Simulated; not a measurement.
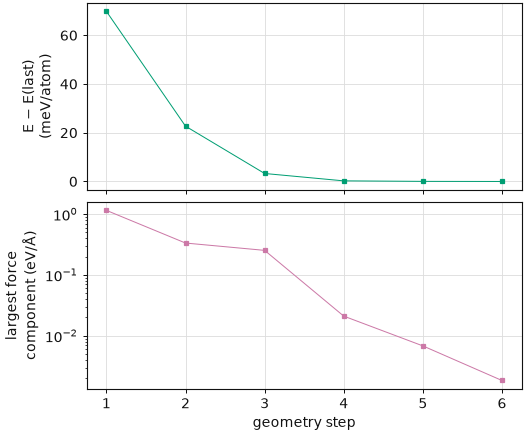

History of a geometry optimisation. Only the atoms move.

The run: TiCl₂ (3 atoms in the cell), by the program, DFT PBE+D3(BJ), scalar-relativistic, plane waves, PAW; cutoff 420 eV, 1×1×1 k-mesh, Gaussian smearing of 0.005 eV, collinear spins.

Q: How did the optimisation end?

A: The optimisation met its thresholds at geometry 6, counting the start as the first. The energy fell by about 70 meV/atom from the first step to the last. The largest force component goes from about 1.2 eV/Å at the start to 1.8 × 10⁻³ eV/Å at the end.

Run time: the PBE+D3(BJ) relaxation behind this (3 atoms in its input) took 2 min on one thread (processor not recorded). The program was a development build.
